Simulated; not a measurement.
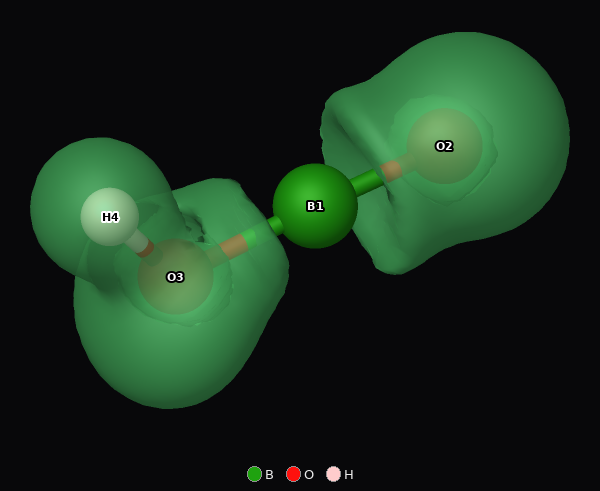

*BHO2 (SMILES O=BO). Isosurface of the electron localisation function at 0.75 (green), seen at a tilt. Only the valence region is drawn (cores and ρ < 0.01 e/Å³ removed).*

Geometry: BLYP-D3(BJ)/def2-SVP.

The calculation used isolated molecule in a Gaussian basis; Kohn-Sham density functional theory, functional PBE0.

**Identify the bonds, lone pairs and shells in this picture.**

The ELF exceeds this value in one region on O in which the atom's valence shell and bonds are merged and one joined region spread over several atoms (H, O), in which their bonds and any lone pairs are merged.

Values along some short contacts:
B–O (1.22 Å): the ELF peaks at about 0.85 between the atoms, as expected for a polar covalent bond. O–H (0.98 Å): the ELF climbs to about 1 towards the hydrogen, as it does in any bond to H: a covalent bond by its length.

Timing: the run behind this (4 atoms in its input) took 2 s of wall time on one thread of Arm Neoverse V1. The host was shared, and the program was a development build.
